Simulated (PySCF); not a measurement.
**Single-point calculation, with input and output: TaOH**

- system: TaOH
- method: RKS-based PBE0, Ta def2-TZVP with ECP60, O def2-TZVP, H def2-TZVP; non-relativistic Hamiltonian with a scalar-relativistic core potential; density fitting (PySCF 2.14.0)

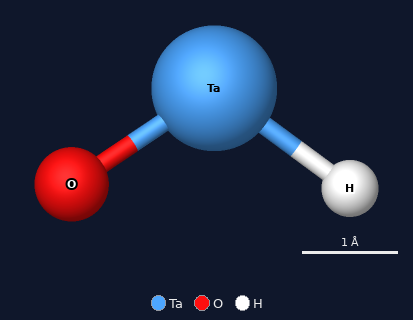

**Figure 1.** The input geometry (ball-and-stick view, seen on its broad side). Sticks mark near contacts. Bond lengths as drawn: H–Ta 1.78 Å and O–Ta 1.83 Å.

Summary:

- outcome: converged
- SCF energy: −132.699797 hartree
- hardware: 2 threads of Arm Neoverse V1, 24 GiB of memory available, shared host
- wall time: 5.6 s (CPU time 8.9 s)
- peak memory: 0.33 GiB

The input:
```python
from pyscf import gto, scf, dft
mol = gto.M(atom='''
Ta     0.000000     0.000000     0.000000
O     -1.499000     0.000000     1.049600
H      1.458100     0.000000     1.021000''',
    basis={'Ta': 'def2-TZVP', 'O': 'def2-TZVP', 'H': 'def2-TZVP'},
    ecp={'Ta': 'def2-TZVP'},
    charge=0, spin=0)
mf = dft.RKS(mol, xc='PBE0')
mf.grids.atom_grid = (50, 194)
aux = {'Ta': 'def2-universal-JKFIT', 'O': 'def2-universal-JKFIT', 'H': 'def2-universal-JKFIT'}
mf = mf.density_fit(auxbasis=aux)
mf.conv_tol = 1e-08
mf.diis_space = 10
mf.max_cycle = 60
mf.init_guess = 'minao'
mf.verbose = 4
mf.kernel()
```

The script is an equivalent of the set-up of the self-consistent field. The run itself was carried out by a driver, which started from the orbitals of the step before it where there was one and computed the further properties.

Launched with:
```bash
OMP_NUM_THREADS=2 python axn.py task.json out
```

Log:
```
init E= -113.873757674695
  HOMO = -0.383026031544929  LUMO = -0.376465347808622  gap/eV = 0.17853
cycle= 1 E= -132.511940044558  delta_E= -18.6  |g|= 0.905  |ddm|= 5.47
  HOMO = -0.121543623591493  LUMO = -0.0792855167975931  gap/eV = 1.14990
cycle= 2 E= -129.367979921146  delta_E= 3.14  |g|= 3.65  |ddm|= 2.33
  HOMO = -0.137505662832357  LUMO = -0.055020341246184  gap/eV = 2.24454
cycle= 3 E= -132.635098748936  delta_E= -3.27  |g|= 0.466  |ddm|= 1.78
  HOMO = -0.231803210688284  LUMO = -0.150230219048187  gap/eV = 2.21971
cycle= 4 E= -132.6802957324  delta_E= -0.0452  |g|= 0.287  |ddm|= 0.967
  HOMO = -0.213519710026723  LUMO = -0.122249687507889  gap/eV = 2.48358
cycle= 5 E= -132.698578773833  delta_E= -0.0183  |g|= 0.067  |ddm|= 0.274
  HOMO = -0.213488942695282  LUMO = -0.121715960450989  gap/eV = 2.49727
cycle= 6 E= -132.699562710023  delta_E= -0.000984  |g|= 0.027  |ddm|= 0.0446
  HOMO = -0.215133893892769  LUMO = -0.123323289178453  gap/eV = 2.49829
cycle= 7 E= -132.69976718729  delta_E= -0.000204  |g|= 0.0051  |ddm|= 0.0378
  HOMO = -0.215897757345711  LUMO = -0.124121293589034  gap/eV = 2.49736
cycle= 8 E= -132.699787018609  delta_E= -1.98e-05  |g|= 0.00259  |ddm|= 0.0173
  HOMO = -0.21613079687096  LUMO = -0.124433928299644  gap/eV = 2.49520
cycle= 9 E= -132.699793723204  delta_E= -6.7e-06  |g|= 0.00107  |ddm|= 0.0097
  HOMO = -0.216358183141086  LUMO = -0.124739588149625  gap/eV = 2.49307
cycle= 10 E= -132.699796527666  delta_E= -2.8e-06  |g|= 0.000377  |ddm|= 0.00973
  HOMO = -0.216366852520938  LUMO = -0.124763577735183  gap/eV = 2.49265
cycle= 11 E= -132.699796790284  delta_E= -2.63e-07  |g|= 8.76e-05  |ddm|= 0.00258
  HOMO = -0.21637296042902  LUMO = -0.124775062349438  gap/eV = 2.49251
cycle= 12 E= -132.699796815162  delta_E= -2.49e-08  |g|= 2.76e-05  |ddm|= 0.000877
  HOMO = -0.216376731789772  LUMO = -0.124780598776312  gap/eV = 2.49246
cycle= 13 E= -132.699796816107  delta_E= -9.45e-10  |g|= 4.28e-06  |ddm|= 0.000199
  HOMO = -0.216377629236359  LUMO = -0.124781758550225  gap/eV = 2.49245
```

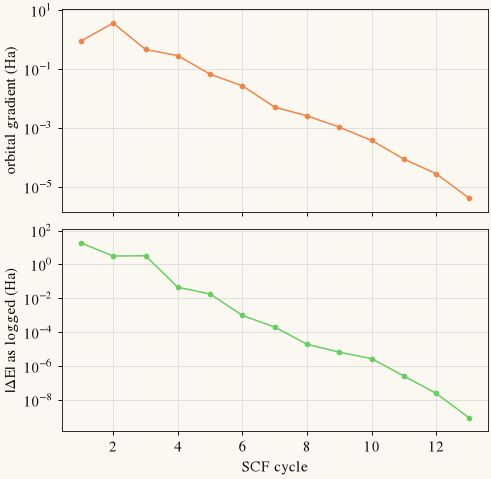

**Figure 2.** Convergence of the self-consistent field: orbital gradient and size of the energy change against the SCF cycle. The residual comes down, with one marked jump up, by a factor of about 4, at step 2.

```
Extra cycle  E= -132.699796816104  delta_E= 2.84e-12  |g|= 7.6e-06  |ddm|= 1.45e-05
converged SCF energy = -132.699796816104
```
